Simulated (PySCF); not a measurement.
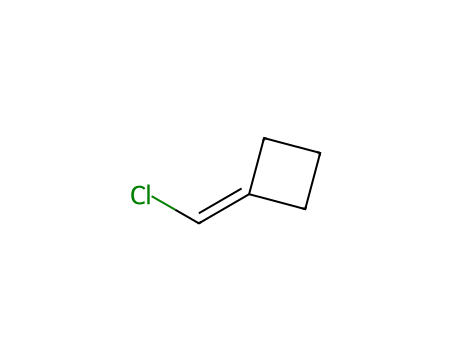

(Drawn from a calculation with PySCF.)

2D structure.

> Write the SMILES.

ClC=C1CCC1

> Give the formula, hydrogens included.

C5H7Cl.

> An optimisation with PBE0-D3(BJ)/def2-SVP gave a structure of which point group?

Cs.

Time and hardware: the PBE0-D3(BJ)/def2-SVP geometry optimisation behind this (13 atoms in its input) took 28 s of wall time on one thread (processor not recorded).
